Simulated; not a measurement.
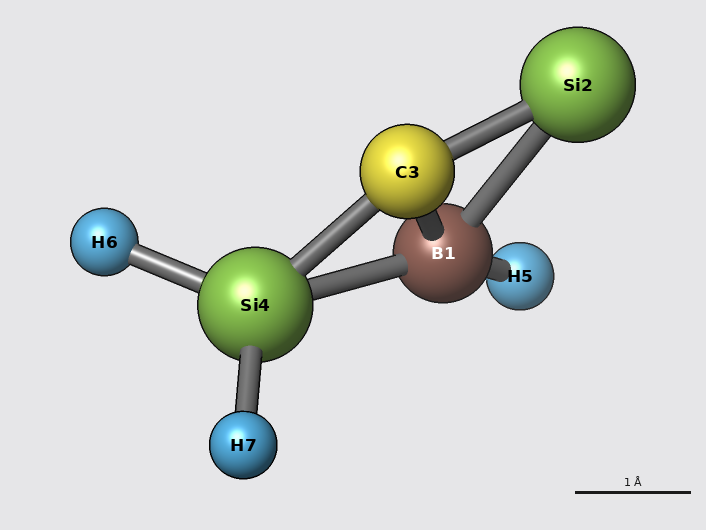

Numbered structure. Computed geometry: PBE0-D4/def2-TZVP optimisation. No frequency run is at hand to confirm it as a minimum.

Which bond is the longest?

B1–Si2, 2.114 Å.

What is the dihedral angle Si2–C3–Si4–B1?

0° in size, that is syn (eclipsed).

Run time: the PBE0-D4/def2-TZVP run behind this (7 atoms in its input) took 42 s of wall time on 2 threads of Arm Neoverse N1. The host was shared, so the time is rough. The program was a development build.
